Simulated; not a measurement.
## Run report: InGaN₂, single-point calculation

System: InGaN₂ (8 atoms in the cell).
Method: DFT, PBE, plane waves, PAW.

The structure was made by a generator, so it may or may not be a known phase. The run did not end well.

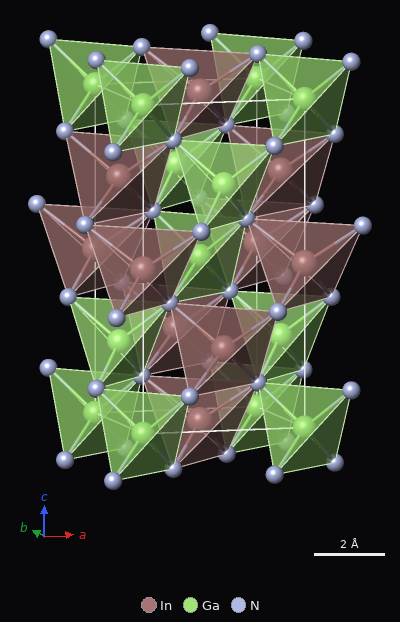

Figure 1. The structure (polyhedral view of the cell 2 times as large as that of the calculation, set on its symmetry axes, seen slightly off an axis; polyhedra are completed across the faces of the cell).

Input file:
```yaml
crystal:
  lattice:
    - [-2.4089910278, 2.4089910278, 4.7385441986]
    - [2.4089910278, -2.4089910278, 4.7385441986]
    - [2.4089910278, 2.4089910278, -4.7385441986]
  atoms:
    - { symbol: In, position: [0.5, 0.5, 0.0] }
    - { symbol: In, position: [0.25, 0.75, 0.5] }
    - { symbol: Ga, position: [0.0, 0.0, 0.0] }
    - { symbol: Ga, position: [0.75, 0.25, 0.5] }
    - { symbol: "N", position: [0.875, 0.3394343115, 0.9644343115] }
    - { symbol: "N", position: [0.375, 0.9105656885, 0.0355656885] }
    - { symbol: "N", position: [0.6605656885, 0.625, 0.5355656885] }
    - { symbol: "N", position: [0.0894343115, 0.125, 0.4644343115] }
  symmetry: { detect: false }
basis:
  ecutwfc: 420
kpoints:
  mp_grid: { grid: [10, 10, 10] }
hamiltonian:
  xc: pbe
scf:
  occupations: { method: gaussian, width: 0.02 }
  eigensolver: { kind: davidson }
output:
  forces: true
  eigenvalues: true
  stress: true
```

Run on 1 thread of Arm Neoverse V2, 24 GiB of memory available, shared host.

Launched with:
```bash
dft run input.yaml --threads 1 --pin off --max-ram 2560MiB --backend cpu --events-out ev --progress --plain --runs-dir out
```

Output:
```
Engine: dft, aarch64-unknown-linux-gnu
Pseudopotentials: kind: paw
Pseudopotential: In, paw, valence charge 13, recommended cutoff 420 eV (normal), In.paw
Pseudopotential: Ga, paw, valence charge 13, recommended cutoff 420 eV (normal), Ga.paw
Pseudopotential: N, paw, valence charge 5, recommended cutoff 420 eV (normal), N.paw
Functional definition: PBE
  parameter kappa = 0.804
  parameter beta = 0.06672455060314922
  exchange = pbe_x(kappa = kappa, mu = beta*pi^2/3)
  correlation = pbe_c(beta = beta)
Crystal: 8 atoms, lattice volume = 109.996 Å³
Basis set: ecut = 420 eV, 2107 PW (Γ), exchange–correlation on 80×80×80 points (8 copies of the dense FFT grid, shifted against one another)
Bands: 44, of which v1, the nominal top of the filled ones, is band 36 counted from 1 (35 counted from 0)
Symmetry: 1 space group operations
k-points: 504 of 1000 (time reversal used)
Non-local potential: In, projectors of the file, l = 0: 2, l = 1: 2, l = 2: 2, l = 3: 2
Non-local potential: Ga, projectors of the file, l = 0: 2, l = 1: 2, l = 2: 3, l = 3: 1
Non-local potential: N, projectors of the file, l = 0: 2, l = 1: 2, l = 2: 1
PAW form: soft (Blöchl's): semilocal exchange-correlation on the pseudo side does not see the compensation charge
PAW one-centre angular grid: In, 590 points (default); XC on 64 Gauss nodes
PAW one-centre angular grid: Ga, 590 points (default); XC on 64 Gauss nodes
PAW one-centre angular grid: N, 110 points (default); XC on 64 Gauss nodes
Initial density: superposition of atomic densities (neutral atoms: chi_scale 0, normalization atom), corrected by the library's trained network
Initial wavefunctions: pseudopotential atomic-orbital guess
Functional: x = pbe(κ = 0.804, μ = 0.2195149727645171), c = pbe(β = 0.06672455060314922)
SCF iter   1: F=—  HF=-20298.840766 eV  |F-HF|=—  |Δ(HF+E_count)|=         —  Δρ=1.98e-3  dr2=4.48e-3  ethr=1.77e-3  ⟨swp⟩=11.2  Hψ=103873  notcnv=6
preconditioner: auto → Resta (q_TF=auto, 2.542 Å⁻¹)  ε∞=4.8  [insulator: Δε(μ)=0.302 eV  Ē_g=15.409 eV  σ=0.020 eV  W_gap=1.00  n_scr=30 (ndim 8)  ℏωp=30.0 eV  f_vac=0.002  D(μ)=0.00/eV (n_scr^D=0)  ε∞_Penn≈4.8]
SCF iter   2: F=—  HF=-20298.843278 eV  |F-HF|=—  |Δ(HF+E_count)|=   2.51e-3  Δρ=1.13e-3  dr2=1.59e-3  ethr=6.22e-6  ⟨swp⟩=6.7  Hψ=79748  notcnv=0  defer=371
iter 3 solved again at ethr=2.09e-7 eV; its pass at ethr=2.21e-6 eV (dr2=1.50e-4 eV) is discarded
SCF iter   3: F=—  HF=-20298.843232 eV  |F-HF|=—  |Δ(HF+E_count)|=   4.53e-5  Δρ=5.18e-4  dr2=1.57e-4  ethr=2.09e-7  ⟨swp⟩=3.0  Hψ=94166  notcnv=0
automatic band count: iteration 3 solves 41 bands in place of 44: the levels show a gap, and the empty bands left out lie too high to hold charge; the band table lists the bands solved (type scf.n_extra_bands for more)
SCF iter   4: F=—  HF=-20298.843180 eV  |F-HF|=—  |Δ(HF+E_count)|=   5.22e-5  Δρ=2.44e-4  dr2=3.81e-5  ethr=2.09e-7  ⟨swp⟩=3.0  Hψ=43471  notcnv=0
SCF iter   5: F=—  HF=-20298.843180 eV  |F-HF|=—  |Δ(HF+E_count)|=   1.28e-7  Δρ=1.14e-4  dr2=1.44e-5  ethr=5.30e-8  ⟨swp⟩=4.0  Hψ=54110  notcnv=0
```

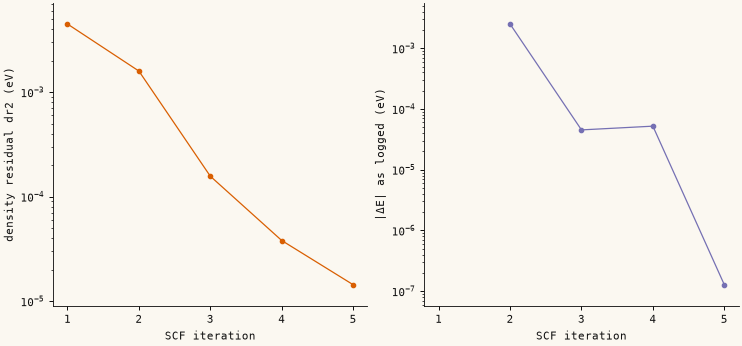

Figure 2. Convergence of the self-consistent field: density residual dr2 and size of the energy change against the SCF iteration. The run ended after 5 iterations.

Outcome:

```tsv
quantity	value
outcome	stopped at the time limit
space group (tolerance 0.01 Å)	I-42d (122)
wall time	4.3 min
peak memory	1.2 GiB
```

What went wrong:

Settings chosen away from the usual ones: crystal.symmetry set to {"detect": false}; scf.eigensolver.kind set to davidson. The run was cut off by its time limit, so the output is incomplete.
